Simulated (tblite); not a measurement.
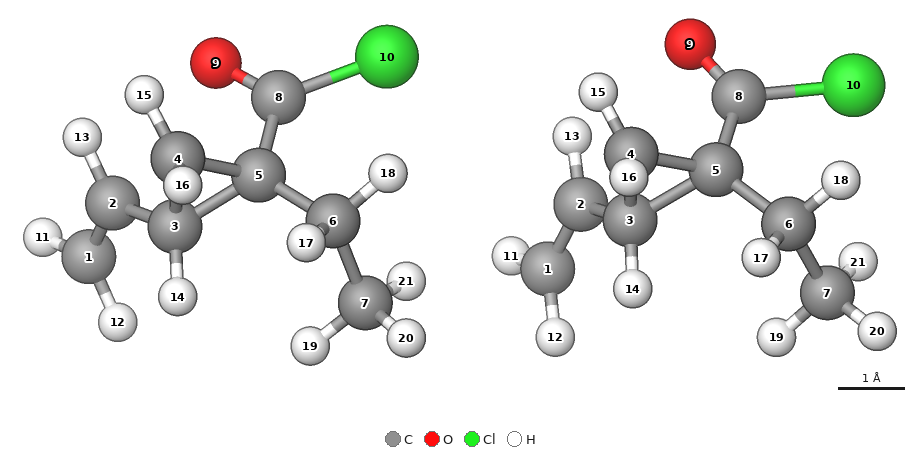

Two geometries of C8H11ClO, drawn at one scale. One is the start of a relaxation, the other its converged end. Style: ball-and-stick. Shown at a tilt.

Computed with GFN2-xTB geometry optimisation, gas phase in tblite 0.8.0. 

Question: Which of the two is the end point?

Answer: The right one is the relaxed one. The largest moves after the best rigid fit, 0.63 Å, are those of H12 and H13. By element the largest moves are H 0.63 Å, Cl 0.44 Å, O 0.41 Å, C 0.24 Å. Among the contacts that change: C3–C4 1.533 → 1.489 Å, C3–H14 1.125 → 1.084 Å, C3–C5 1.505 → 1.546 Å, C8–O9 1.225 → 1.191 Å. Bond angles that change, for instance: C5–C8–O9 116.7° → 127.6°, C2–C3–C4 112.8° → 121.8°, C5–C8–Cl10 122.3° → 114.7°. Groups turn about C2–C3 by about 20°. Over 108 geometry steps the energy falls by 16.6 kcal/mol.
